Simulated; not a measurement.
# The 1T-HfSSe monolayer under a gate

Aim: charge, voltage and capacitance of the 1T-HfSSe monolayer in a field-effect set-up.

Calculated with an electronic-structure code; plane-wave DFT, PBE-D3(BJ), built-in PAW, in the first sound run; inputs show where later runs differ.

### Step 1. The structure

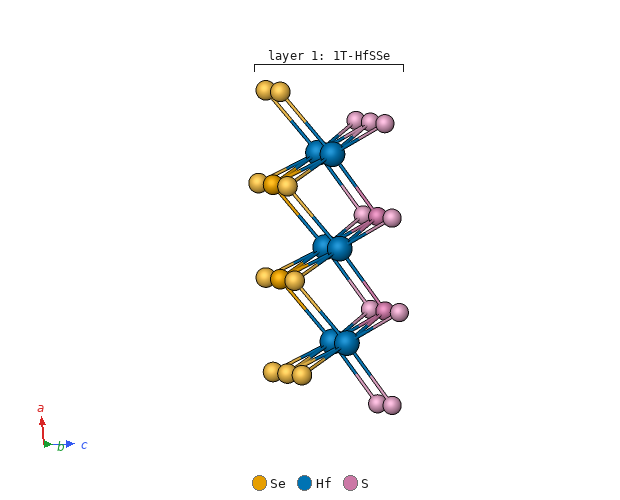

The starting structure, seen from the side, with the c axis across the page (selenium orange, hafnium blue, sulfur pink). 2×1×1 cells are drawn. Some periodic images of atoms are drawn too.

The cell holds 3 atoms: 1 Se, 1 Hf and 1 S. Cell: a = 3.700 Å, b = 3.700 Å, c = 37.762 Å, α = 90.0°, β = 90.0°, γ = 120.0°. Vacuum lies along c.

Coordinates:

```cif
data_structure
_symmetry_space_group_name_H-M 'P 1'
_symmetry_Int_Tables_number 1
_cell_length_a 3.7000
_cell_length_b 3.7000
_cell_length_c 37.7621
_cell_angle_alpha 90.000
_cell_angle_beta 90.000
_cell_angle_gamma 120.000
_cell_volume 447.70
loop_
_atom_site_label
_atom_site_type_symbol
_atom_site_fract_x
_atom_site_fract_y
_atom_site_fract_z
_atom_site_occupancy
Se1 Se 0.66667 0.33333 0.45548 1
Hf2 Hf 0.00000 0.00000 0.50321 1
S3 S 0.33333 0.66667 0.54452 1
```

### Step 2. Relaxing the slab

The starting cell is a guess, so the in-plane lattice and the atoms are relaxed first, with the slab cut off from its images along the normal.

The input, input.yaml:

```yaml
crystal:
  lattice:
    - [3.7, 0.0, 0.0]
    - [-1.85, 3.204293994, 0.0]
    - [0.0, 0.0, 37.7621215742]
  atoms:
    - { symbol: Se, position: [0.6666666667, 0.3333333333, 0.4554828829] }
    - { symbol: Hf, position: [0.0, 0.0, 0.5032135892] }
    - { symbol: S, position: [0.3333333333, 0.6666666667, 0.5445171171] }
  periodic: [true, true, false]
kpoints:
  mp_grid: { grid: [12, 12, 1] }
hamiltonian:
  xc: pbe
  dispersion: d3bj
scf:
  occupations: { method: fermi_dirac, width: 0.05 }
  convergence: { dr2_threshold: 1.0e-09 }
relax:
  f_tol: 0.004
  max_steps: 90
  cell: {}
output:
  write_potential: true
  write_density: true
  volumetric_format: npy
```

On the command line:

```console
$ dft run input.yaml --threads 4 --pin off --max-ram 6144MiB --backend cpu --events-out ev --progress --plain --runs-dir out
```

Numbers of over 12 decimals in the logs are rounded to 6 here.

Log:

```text
Warning: relax.cell: scf.convergence.dr2_threshold = 1e-9 eV is looser than the 1.68023650861e-10 eV advised for a relaxation that steers and ends on the stress (1e-10 eV for each atom of the cell: 3, times the square of relax.cell.stress_2d_tol = 0.05 N/m over 13.4 Å (the atoms' height at the walk's start and 5 Å past either face), 3.742e-2 GPa, over a crystal's default 0.05). What an SCF threshold leaves in a stress goes as its square root, and in the free energy as the threshold itself, and one threshold admits the most on a small cell: [figures from the program's tests cut] Set scf.convergence.dr2_threshold to 1.68023650861e-10 eV or tighter. [rest of the remark cut]
Engine: dft, x86_64-unknown-linux-gnu
Pseudopotentials: kind: paw
Pseudopotential: Se, paw, valence charge 16, recommended cutoff 420 eV (normal), Se.paw
Pseudopotential: Hf, paw, valence charge 26, recommended cutoff 420 eV (normal), Hf.paw
Pseudopotential: S, paw, valence charge 6, recommended cutoff 420 eV (normal), S.paw
Functional definition: PBE
  parameter kappa = 0.804
  parameter beta = 0.066725
  exchange = pbe_x(kappa = kappa, mu = beta*pi^2/3)
  correlation = pbe_c(beta = beta)
Crystal: 3 atoms, lattice volume = 447.703 Å³
Basis set: ecut = 420 eV, 8755 PW (Γ), exchange–correlation on 50×50×512 points (8 copies of the dense FFT grid, shifted against one another)
Bands: 29, of which v1, the nominal top of the filled ones, is band 24 counted from 1 (23 counted from 0)
Symmetry: 6 space group operations
Space group: P3m1 (ITA 156), of the structure as read, at distance tolerance 7.7e-5 Å
k-points: 19 of 144 (time reversal used)
Non-local potential: Se, projectors of the file, l = 0: 2, l = 1: 2, l = 2: 3, l = 3: 1
Non-local potential: Hf, projectors of the file, l = 0: 3, l = 1: 2, l = 2: 2, l = 3: 3
Non-local potential: S, projectors of the file, l = 0: 2, l = 1: 2, l = 2: 2
PAW form: soft (Blöchl's): semilocal exchange-correlation on the pseudo side does not see the compensation charge
PAW one-centre angular grid: Se, 590 points (default); XC on 64 Gauss nodes
PAW one-centre angular grid: Hf, 590 points (default); XC on 64 Gauss nodes
PAW one-centre angular grid: S, 110 points (default); XC on 64 Gauss nodes
Initial density: superposition of atomic densities (neutral atoms: chi_scale 0, normalization atom), corrected by the library's trained network
Initial wavefunctions: pseudopotential atomic-orbital guess
Functional: x = pbe(κ = 0.804, μ = 0.219515), c = pbe(β = 0.066725)
SCF iter   1: F=—  HF=-22097.272966 eV  |F-HF|=—  |Δ(HF+E_count)|=         —  Δρ=1.11e-3  dr2=6.32e-2  ethr=1.77e-3  ⟨swp⟩=12.5  Hψ=3364  notcnv=0
preconditioner: auto → Resta (q_TF=auto, 1.880 Å⁻¹)  ε∞=1.7  [insulator: Δε(μ)=0.401 eV  Ē_g=11.758 eV  σ=0.050 eV  W_gap=0.96  n_scr=22 (ndim 8)  ℏωp=9.6 eV  f_vac=0.815  D(μ)=0.03/eV (n_scr^D=0)  ε∞_Penn≈1.7  vacuum switching on, ρ_ref=1.0e-2 e/Å³]
SCF iter   2: F=—  HF=-22097.294986 eV  |F-HF|=—  |Δ(HF+E_count)|=   2.20e-2  Δρ=2.49e-3  dr2=3.14e-1  ethr=1.32e-4  ⟨swp⟩=4.6  Hψ=1365  notcnv=0  defer=3
preconditioner: auto → LDOS  [insulator: Δε(μ)=0.215 eV  Ē_g=11.761 eV  σ=0.050 eV  W_gap=0.77  n_scr=22 (ndim 8)  ℏωp=9.6 eV  f_vac=0.815  D(μ)=0.17/eV (n_scr^D=2)  ε∞_Penn≈1.7  β→1.0]
SCF iter   3: F=—  HF=-22097.266825 eV  |F-HF|=—  |Δ(HF+E_count)|=   2.82e-2  Δρ=3.67e-4  dr2=1.38e-3  ethr=1.32e-4  ⟨swp⟩=3.6  Hψ=896  notcnv=0  defer=3
SCF iter   4: F=—  HF=-22097.266425 eV  |F-HF|=—  |Δ(HF+E_count)|=   4.00e-4  Δρ=1.13e-4  dr2=1.34e-4  ethr=2.88e-6  ⟨swp⟩=3.3  Hψ=1196  notcnv=0  defer=3
SCF iter   5: F=—  HF=-22097.266452 eV  |F-HF|=—  |Δ(HF+E_count)|=   2.72e-5  Δρ=6.48e-5  dr2=7.42e-5  ethr=2.78e-7  ⟨swp⟩=3.3  Hψ=1048  notcnv=0  defer=3
SCF iter   6: F=—  HF=-22097.266425 eV  |F-HF|=—  |Δ(HF+E_count)|=   2.66e-5  Δρ=1.28e-5  dr2=8.98e-7  ethr=1.55e-7  ⟨swp⟩=2.5  Hψ=718  notcnv=0  defer=3
SCF iter   7: F=—  HF=-22097.266510 eV  |F-HF|=—  |Δ(HF+E_count)|=   8.45e-5  Δρ=3.98e-6  dr2=1.37e-7  ethr=1.87e-9  ⟨swp⟩=3.5  Hψ=1269  notcnv=0  defer=3
SCF iter   8: F=—  HF=-22097.266510 eV  |F-HF|=—  |Δ(HF+E_count)|=   8.32e-8  Δρ=1.57e-6  dr2=1.78e-8  ethr=2.86e-10  ⟨swp⟩=3.5  Hψ=1248  notcnv=0  defer=3
SCF iter   9: F=—  HF=-22097.266510 eV  |F-HF|=—  |Δ(HF+E_count)|=   8.08e-9  Δρ=5.94e-7  dr2=1.53e-9  ethr=3.71e-11  ⟨swp⟩=2.7  Hψ=1073  notcnv=0  defer=3
SCF iter  10: F=-22097.266510 eV  HF=-22097.266510 eV  |F-HF|=3.22e-9  |Δ(HF+E_count)|=   1.37e-8  Δρ=1.37e-7  dr2=6.47e-11  ethr=2.08e-12  ⟨swp⟩=11.4  Hψ=4098  notcnv=0
SCF 1 converged in 10 iterations: F = -22097.266510 eV  dr2 = 6.47e-11
  greatest PAW one-centre occupation: 1.000 electrons in one spin orbital (limit 2), on the Se atom at site 0 (counted from 0), in its partial waves of l = 2
relax step   1: F+E_penalty+E_count = -22097.26650991 eV  Δ(F+E_penalty+E_count) = +0.000e0 eV  max|allowed force component| = 1.798e0 eV/Å  Δτ_max = 0.0000 Å  P = -3.891 N/m  Ω = 447.703 Å³  fix = [c, alpha, beta]  reactions: c -0.000 N/m  (10 SCF iters, accepted)
Crystal: 3 atoms, lattice volume = 444.465 Å³
Basis set: ecut = 420 eV, 8707 PW (Γ), exchange–correlation on 50×50×512 points (8 copies of the dense FFT grid, shifted against one another)
Initial density: handed on by an earlier stage of this run
Initial wavefunctions: those handed on with the density
iter 1 solved again at ethr=5.55e-4 eV; its pass at ethr=3.10e-3 eV (dr2=2.66e-1 eV) is discarded
SCF iter   1: F=—  HF=-22097.639835 eV  |F-HF|=—  |Δ(HF+E_count)|=         —  Δρ=4.23e-3  dr2=2.85e-1  ethr=5.55e-4  ⟨swp⟩=2.0  Hψ=3893  notcnv=0
preconditioner: auto → Resta (q_TF=auto, 1.883 Å⁻¹)  ε∞=1.6  [insulator: Δε(μ)=0.714 eV  Ē_g=12.070 eV  σ=0.050 eV  W_gap=1.00  n_scr=22 (ndim 8)  ℏωp=9.6 eV  f_vac=0.825  D(μ)=0.00/eV (n_scr^D=0)  ε∞_Penn≈1.6  vacuum switching on, ρ_ref=1.1e-2 e/Å³]
SCF iter   2: F=—  HF=-22097.602970 eV  |F-HF|=—  |Δ(HF+E_count)|=   3.69e-2  Δρ=2.72e-3  dr2=1.03e-1  ethr=5.55e-4  ⟨swp⟩=4.3  Hψ=1038  notcnv=0
SCF iter   3: F=—  HF=-22097.580563 eV  |F-HF|=—  |Δ(HF+E_count)|=   2.24e-2  Δρ=1.02e-3  dr2=7.92e-3  ethr=2.15e-4  ⟨swp⟩=3.8  Hψ=1161  notcnv=0  defer=2
SCF iter   4: F=—  HF=-22097.581233 eV  |F-HF|=—  |Δ(HF+E_count)|=   6.70e-4  Δρ=7.12e-4  dr2=1.37e-2  ethr=1.65e-5  ⟨swp⟩=3.4  Hψ=1201  notcnv=0  defer=3
SCF iter   5: F=—  HF=-22097.579726 eV  |F-HF|=—  |Δ(HF+E_count)|=   1.51e-3  Δρ=2.07e-4  dr2=1.64e-4  ethr=1.65e-5  ⟨swp⟩=2.2  Hψ=766  notcnv=0  defer=6
SCF iter   6: F=—  HF=-22097.579790 eV  |F-HF|=—  |Δ(HF+E_count)|=   6.46e-5  Δρ=7.18e-5  dr2=2.08e-5  ethr=3.43e-7  ⟨swp⟩=3.3  Hψ=1229  notcnv=0  defer=6
[...]
iter 1 solved again at ethr=1.05e-5 eV; its pass at ethr=3.10e-3 eV (dr2=5.03e-3 eV) is discarded
SCF iter   1: F=—  HF=-22097.588078 eV  |F-HF|=—  |Δ(HF+E_count)|=         —  Δρ=5.93e-4  dr2=4.72e-3  ethr=1.05e-5  ⟨swp⟩=3.0  Hψ=3258  notcnv=0
preconditioner: auto → Resta (q_TF=auto, 1.884 Å⁻¹)  ε∞=1.6  [insulator: Δε(μ)=0.767 eV  Ē_g=12.018 eV  σ=0.050 eV  W_gap=1.00  n_scr=22 (ndim 8)  ℏωp=9.7 eV  f_vac=0.822  D(μ)=0.00/eV (n_scr^D=0)  ε∞_Penn≈1.6  vacuum switching on, ρ_ref=1.0e-2 e/Å³]
SCF iter   2: F=—  HF=-22097.587584 eV  |F-HF|=—  |Δ(HF+E_count)|=   4.95e-4  Δρ=3.99e-4  dr2=2.81e-3  ethr=9.83e-6  ⟨swp⟩=2.9  Hψ=899  notcnv=0
SCF iter   3: F=—  HF=-22097.587157 eV  |F-HF|=—  |Δ(HF+E_count)|=   4.26e-4  Δρ=1.85e-4  dr2=5.05e-4  ethr=5.85e-6  ⟨swp⟩=2.9  Hψ=1017  notcnv=0
SCF iter   4: F=—  HF=-22097.587111 eV  |F-HF|=—  |Δ(HF+E_count)|=   4.58e-5  Δρ=1.20e-4  dr2=1.55e-4  ethr=1.05e-6  ⟨swp⟩=2.7  Hψ=698  notcnv=0
SCF iter   5: F=—  HF=-22097.587097 eV  |F-HF|=—  |Δ(HF+E_count)|=   1.40e-5  Δρ=4.72e-5  dr2=1.47e-5  ethr=3.23e-7  ⟨swp⟩=2.8  Hψ=855  notcnv=0
SCF iter   6: F=—  HF=-22097.587102 eV  |F-HF|=—  |Δ(HF+E_count)|=   4.68e-6  Δρ=1.48e-5  dr2=8.56e-7  ethr=3.07e-8  ⟨swp⟩=2.7  Hψ=1002  notcnv=0
SCF iter   7: F=—  HF=-22097.587184 eV  |F-HF|=—  |Δ(HF+E_count)|=   8.22e-5  Δρ=3.13e-6  dr2=2.77e-8  ethr=1.78e-9  ⟨swp⟩=3.1  Hψ=1057  notcnv=0
SCF iter   8: F=—  HF=-22097.587184 eV  |F-HF|=—  |Δ(HF+E_count)|=   3.08e-8  Δρ=1.81e-6  dr2=9.31e-9  ethr=5.77e-11  ⟨swp⟩=3.3  Hψ=1350  notcnv=0
SCF iter   9: F=—  HF=-22097.587184 eV  |F-HF|=—  |Δ(HF+E_count)|=   1.21e-8  Δρ=7.70e-7  dr2=1.85e-9  ethr=1.94e-11  ⟨swp⟩=2.6  Hψ=1052  notcnv=0
SCF iter  10: F=-22097.587184 eV  HF=-22097.587184 eV  |F-HF|=2.15e-10  |Δ(HF+E_count)|=   2.46e-9  Δρ=1.61e-7  dr2=1.05e-10  ethr=2.08e-12  ⟨swp⟩=11.4  Hψ=4304  notcnv=0
SCF 3 converged in 10 iterations: F = -22097.587184 eV  dr2 = 1.05e-10
relax step   3: F+E_penalty+E_count = -22097.58718414 eV  Δ(F+E_penalty+E_count) = -7.302e-3 eV  max|allowed force component| = 2.695e-2 eV/Å  Δτ_max = 0.0303 Å  P = -0.226 N/m  Ω = 443.196 Å³  energy of the carried Pulay correction = +8.763e-5 eV  fix = [c, alpha, beta]  reactions: c -0.000 N/m  (10 SCF iters, accepted)
[...]
relax step   4: F+E_penalty+E_count = -22097.58747571 eV  Δ(F+E_penalty+E_count) = -2.916e-4 eV  max|allowed force component| = 5.778e-3 eV/Å  Δτ_max = 0.0002 Å  P = -0.054 N/m  Ω = 442.030 Å³  energy of the carried Pulay correction = +1.104e-4 eV  fix = [c, alpha, beta]  reactions: c -0.000 N/m  (8 SCF iters, accepted)
[...]
relax step   5: F+E_penalty+E_count = -22097.58750593 eV  Δ(F+E_penalty+E_count) = -3.022e-5 eV  max|allowed force component| = 2.122e-3 eV/Å  Δτ_max = 0.0007 Å  P = -0.000 N/m  Ω = 441.561 Å³  energy of the carried Pulay correction = +1.196e-4 eV  fix = [c, alpha, beta]  reactions: c -0.000 N/m  (7 SCF iters, accepted)
Initial wavefunctions: pseudopotential atomic-orbital guess (no wavefunctions were taken with the density)
iter 1 solved again at ethr=4.11e-7 eV; its pass at ethr=3.10e-3 eV (dr2=1.97e-4 eV) is discarded
SCF iter   1: F=—  HF=-22097.587280 eV  |F-HF|=—  |Δ(HF+E_count)|=         —  Δρ=5.64e-6  dr2=3.95e-8  ethr=4.11e-7  ⟨swp⟩=5.7  Hψ=5827  notcnv=0
eigensolver tolerance schedule: the retry pair's looser diagonalisation over-reported the residual by 4990.29 of it (diagonalisation noise at 1.95 of the residual, at the tolerance the schedule requests for it); recorded, not acted on — ethr = c·dr2/N_el stays at c = 1.0e-1
preconditioner: auto → Resta (q_TF=auto, 1.885 Å⁻¹)  ε∞=1.6  [insulator: Δε(μ)=0.727 eV  Ē_g=12.028 eV  σ=0.050 eV  W_gap=1.00  n_scr=22 (ndim 8)  ℏωp=9.7 eV  f_vac=0.823  D(μ)=0.00/eV (n_scr^D=0)  ε∞_Penn≈1.6  vacuum switching on, ρ_ref=1.0e-2 e/Å³]
SCF iter   2: F=—  HF=-22097.587361 eV  |F-HF|=—  |Δ(HF+E_count)|=   8.10e-5  Δρ=3.06e-6  dr2=3.07e-8  ethr=8.23e-11  ⟨swp⟩=5.2  Hψ=1994  notcnv=0
SCF iter   3: F=—  HF=-22097.587361 eV  |F-HF|=—  |Δ(HF+E_count)|=  8.29e-10  Δρ=1.62e-6  dr2=5.47e-9  ethr=6.40e-11  ⟨swp⟩=2.8  Hψ=901  notcnv=0
SCF iter   4: F=—  HF=-22097.587361 eV  |F-HF|=—  |Δ(HF+E_count)|=   3.79e-9  Δρ=8.13e-7  dr2=1.00e-8  ethr=1.14e-11  ⟨swp⟩=3.2  Hψ=1044  notcnv=0
SCF iter   5: F=-22097.587361 eV  HF=-22097.587361 eV  |F-HF|=4.55e-10  |Δ(HF+E_count)|=  3.13e-10  Δρ=4.05e-7  dr2=4.71e-10  ethr=2.08e-12  ⟨swp⟩=14.3  Hψ=5156  notcnv=0
SCF 6 converged in 5 iterations: F = -22097.587361 eV  dr2 = 4.71e-10
relax step   6: F+E_penalty+E_count = -22097.58736146 eV  Δ(F+E_penalty+E_count) = +1.445e-4 eV  max|allowed force component| = 2.056e-3 eV/Å  Δτ_max = 0.0000 Å  P = +0.002 N/m  Ω = 441.561 Å³  fix = [c, alpha, beta]  reactions: c +0.000 N/m  stress off target by 1.96e-3 N/m on what of the cell is left free  SCF on the basis re-selected at this cell (its energy is not comparable with the rows above)  (5 SCF iters)
basis re-selected at this cell: Δ(F+E_penalty+E_count) = +1.445e-4 eV, ΔP = +0.002 N/m vs the last step (what re-selecting the basis moved, of the pressure what is left beyond the Pulay correction that the steps carried, after the strain that the cell walked since its last selection, with what the two solves' SCF thresholds leave and, on support functions, any second-order correction that the steps lacked; it is no m [...]
SCF converged after 5 iterations
Free energy (F): -22097.587361 eV
Harris-Foulkes:  -22097.587361 eV  (|F-HF|=4.55e-10)
Internal energy: -22097.587333 eV  (E = F + TS)
E sigma→0 (E₀):  -22097.587347 eV
Entropy (-TS):   -0.000028 eV (-0.009 meV/atom)
Fermi energy:    -5.376003 eV
--- Per-component energies (eV) ---
  E_band       = -1305.394247
  E_kinetic    = 646.138095
  E_local      = -153983.085174  (includes V_loc(G=0)·N_el)
  E_nonlocal   = -1811.727065
  E_hartree    = 76327.355252
  E_xc         = -501.177691
  E_vxc        = -451.485400  (∫ρ·V_xc dr)
  E_paw        = -9437.856483  (= ΣΔE_a)
  E_vpaw       = 1640.056655  (= ΣTr[D̂ρ^β])
  E_aug_tail   = -0.000582  (compensation charges beyond the density's cutoff)
  E_ewald      = 66663.490489
  E_disp       = -0.724175  (pairwise vdW)
  E_smearing   = -0.000028  (= −TS)
  E_closure    = 0.000000  (closes the sum)
  Σ components = -22097.587361   (vs F -22097.587361, Δ=0.00e0)
--- Forces (eV/Å), atoms counted from 1 ---
  atom   1  Se     0.00000000    -0.00000000     0.00048434
  atom   2  Hf     0.00000000     0.00000000    -0.00205662
  atom   3  S      0.00000000     0.00000000     0.00156991
  max |Σ_I F_I| component: 2.38e-6 eV/Å
--- 2D stress c σ (N/m, compression-positive) ---
        0.001958      -0.000000       0.000000
        0.000000       0.001958       0.000000
        0.000000       0.000000       0.000000
  P = ½ c Tr σ = 0.0020 N/m
--- Band table (eV; the first three rows and the last of 19) ---
  k-point 0: bands = [... 20 lower, -8.5847, -7.0064, -5.7141, -5.7141, -4.1150, -4.1150, -3.5400, -1.1754, ... 1 higher]
  k-point 1: bands = [... 20 lower, -8.5513, -6.8487, -6.2905, -5.9438, -4.0907, -3.8425, -3.3430, -1.0761, ... 1 higher]
  k-point 2: bands = [... 20 lower, -8.4738, -7.4073, -6.5816, -6.3454, -4.2780, -3.3304, -2.9788, -1.4329, ... 1 higher]
  k-point 18: bands = [... 20 lower, -9.3037, -8.0407, -7.9247, -7.8324, -3.3596, -2.8134, -2.5628, -0.4969, ... 1 higher]
  the weakly bound empty levels are not read free of the cell's end (no_gap_told)
--- Relaxed structure (5 steps of the walk, 5 accepted, 1 SCFs on fresh bases) ---
  F+E_penalty+E_count = -22097.58736146 eV   max|allowed force component| = 2.056e-3 eV/Å   (the final SCF, on the basis selected at the relaxed cell)
  cell:  # Å, volume = 441.5614 Å³
    - [3.674532, 0, 0]
    - [-1.837266, 3.182238, 0]
    - [0, 0, 37.7621215742]
  atoms:
    - { symbol: Se, position: [0.666667, 0.333333, 0.459827] }
    - { symbol: Hf, position: [0, 0, 0.503139] }
    - { symbol: S, position: [0.333333, 0.666667, 0.540248] }
```

It took 27 s on 4 threads of Intel Xeon Platinum 8488C (Sapphire Rapids), shared host; peak memory 0.91 GiB; 1.7 min of CPU time.

The steps of the relaxation:

```tsv
step	energy less that of the first step (eV)	largest force component (eV/Å)	volume (Å³)
1	0.0000	1.7984	447.70
2	-0.3134	0.3291	444.47
3	-0.3207	0.0269	443.20
4	-0.3210	0.0058	442.03
5	-0.3210	0.0021	441.56
6*	-0.3209	0.0021	441.56
```

Relaxation steps marked * repeat the geometry before them on a plane-wave basis chosen anew for their cell, so energy and pressure can jump there.

Forces are held to the 6 operations that the run works with; a distortion that breaks them can't arise in this run.

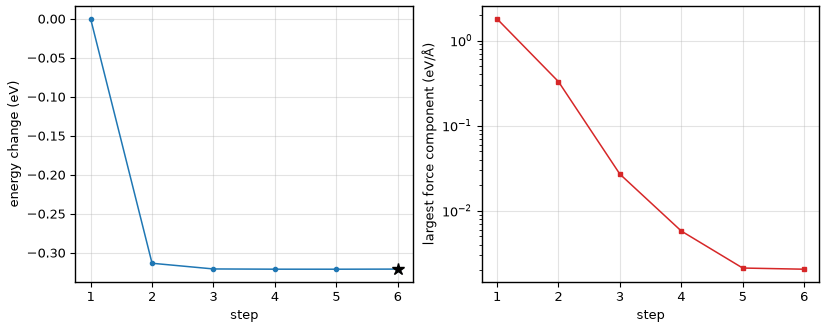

Energy and largest force along the relaxation. Stars mark steps on a basis chosen anew.

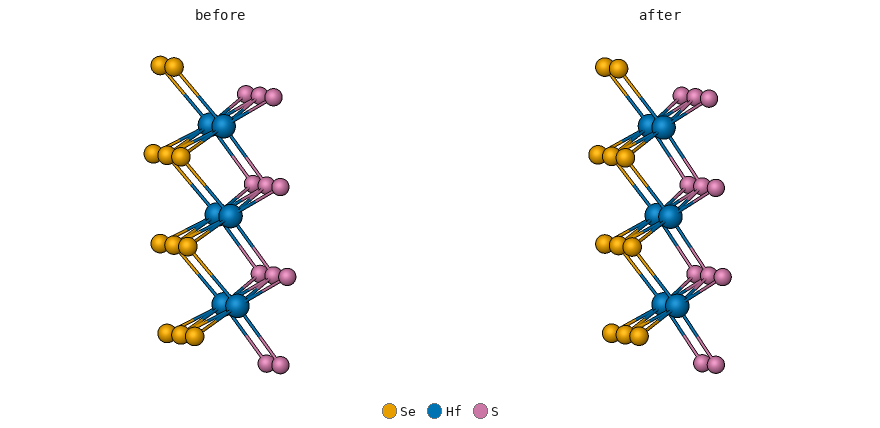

The structure before and after the relaxation, drawn at the same scale.

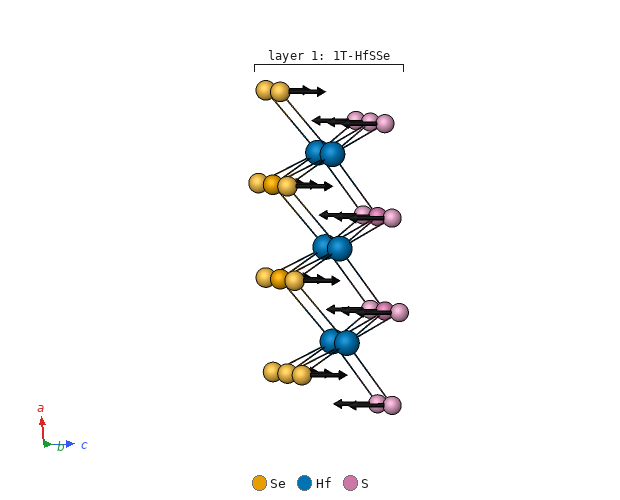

Displacements in the relaxation, exaggerated, measured against the changing cell; the longest in the cell stands for 0.16 Å. 2×1×1 cells are drawn. Some periodic images of atoms are drawn too.

```tsv
cell as run	before	after	change
a (Å)	3.700	3.675	-0.7 %
b (Å)	3.700	3.675	-0.7 %
```

The atoms that moved most (Å, along periodic axes as changes of fractional coordinates times the final cell, across vacuum about the mean position):

```tsv
atom	dx	dy	dz	length
Se1	0.000	0.000	0.164	0.164
S3	0.000	0.000	-0.161	0.161
```

The relaxed structure:

```xyz
3
Lattice="3.6745 0.0000 0.0000 -1.8373 3.1822 0.0000 0.0000 0.0000 37.7621" Properties=species:S:1:pos:R:3
Se    1.8373    1.0607   17.3640
Hf    0.0000    0.0000   18.9996
S     0.0000    2.1215   20.4009
```

The lattice constant a goes from 3.700 to 3.675 Å.

(Continued in part 2 of 4.)

[Logs are printed without paths, hosts, clocks, repeated set-up lines and the standing remarks that a program may print on its own settings, such as how far it seeks lower states.]

[Hosts, paths, dates, database ids (printed as entryN), source tags and the programs' standing remarks are cut or masked in the printed files.]

[Maps of the electrostatic potential energy from the program leave out the sawtooth potential of an applied field or a dipole correction, so their vacuum need not be flat; planar profiles and work functions include it.]
